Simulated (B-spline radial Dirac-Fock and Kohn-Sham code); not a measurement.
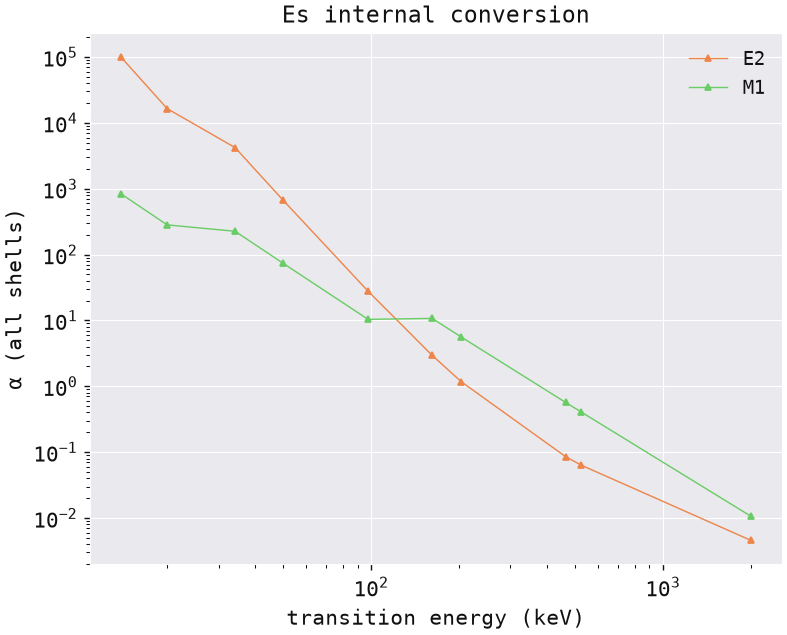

Total internal conversion coefficients against transition energy, at the marked points and joined by straight lines (also across edges). The total sums all shells and leaves out internal pair formation. System: einsteinium (Z = 99). Level of theory: a Dirac–Hartree–Slater potential of the neutral atom, no hole, surface-current nucleus; calculated with a radial B-spline solver.

> Above what energy does an E2 transition emit more photons than conversion electrons?

Between 204 and 464 keV, where α drops through 1.

> How do the multipoles rank at 464 keV?

M1 (0.570), E2 (0.0857).
